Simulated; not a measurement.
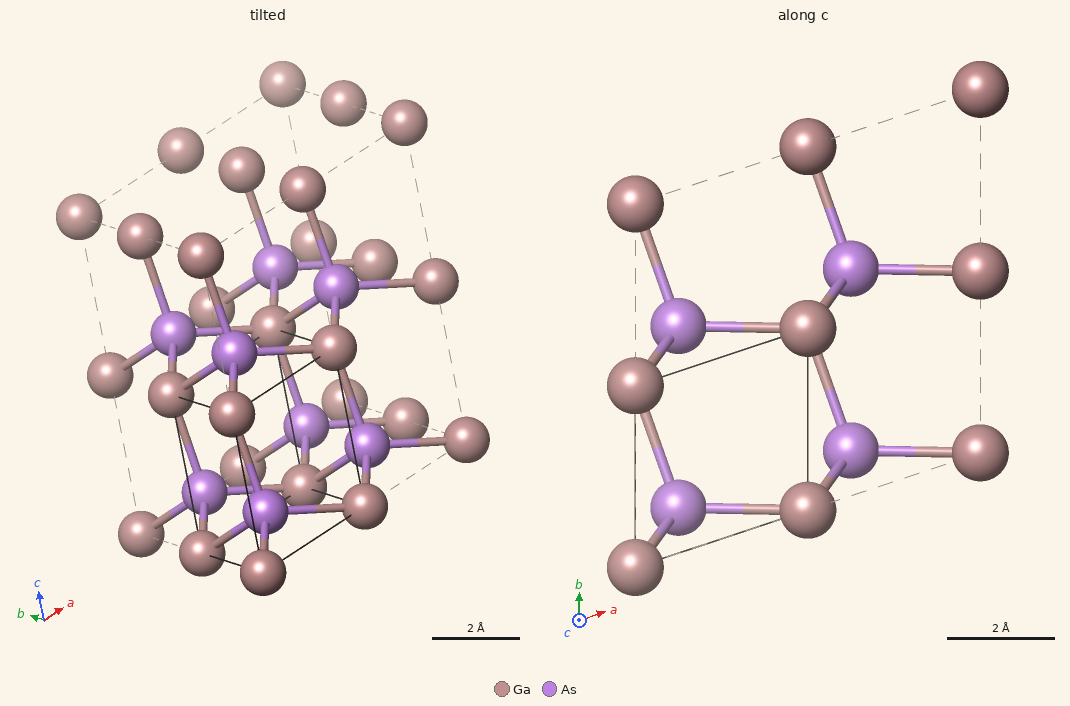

Drawn in the ball-and-stick manner and seen slightly off an axis and along the c axis. One simulation cell is drawn solid; the view covers 2×2×2 cells.

The run was set up as follows:
```yaml
crystal:
  lattice:
    - [0.0, 2.8330850955, 2.7764233935]
    - [2.8330850955, 0.0, 2.7764233935]
    - [2.8330850955, 2.8330850955, 0.0]
  atoms:
    - { symbol: Ga, position: [0.0, 0.0, 0.0] }
    - { symbol: As, position: [0.25, 0.25, 0.25] }
kpoints:
  mp_grid: { grid: [8, 8, 8] }
  band_path:
    path:
      - [0.0, 0.0, 0.0]
      - [-0.5, -0.5, 0.0]
      - [-0.375, -0.375, 0.25]
      - [-0.375, 0.0, 0.375]
      - [0.0, 0.0, 0.5]
      - [-0.5, -0.25, 0.25]
    npoints: 1
hamiltonian:
  xc: r2scan
scf:
  occupations: { method: fermi_dirac, width: 0.02 }
  n_extra_bands: 8
magnetization:
  noncollinear: true
  spin_orbit: true
output:
  forces: true
  stress: true
  eigenvalues: true
```

Results below were computed with DFT, r2SCAN with spin-orbit coupling, plane waves, PAW; the settings were a 500 eV plane-wave basis, an 8×8×8 sampling of the Brillouin zone, Fermi-Dirac smearing of 0.02 eV, no moments seeded, so the run stays non-magnetic, spinor wavefunctions.

What is the electronic character?

Answer. A semiconductor at this level, with a gap of 0.97 eV, direct.

How far is the cell from zero pressure?

Answer. The computed pressure is 1.5 GPa (compressed: it would expand). The stress isn't hydrostatic: its largest component is 2.4 GPa.

The structure was taken from a structure type filled with these elements by a generator (whether the compound takes this form wasn't checked). The cell was then strained or its atoms displaced on purpose. A calculation with the program used it as input.

Cost: the run behind this (2 atoms in its input) took 15 s on one NVIDIA H100 GPU, with 2 threads of AMD EPYC 7R13 (Zen 3). The host was shared, and the program was a development build.
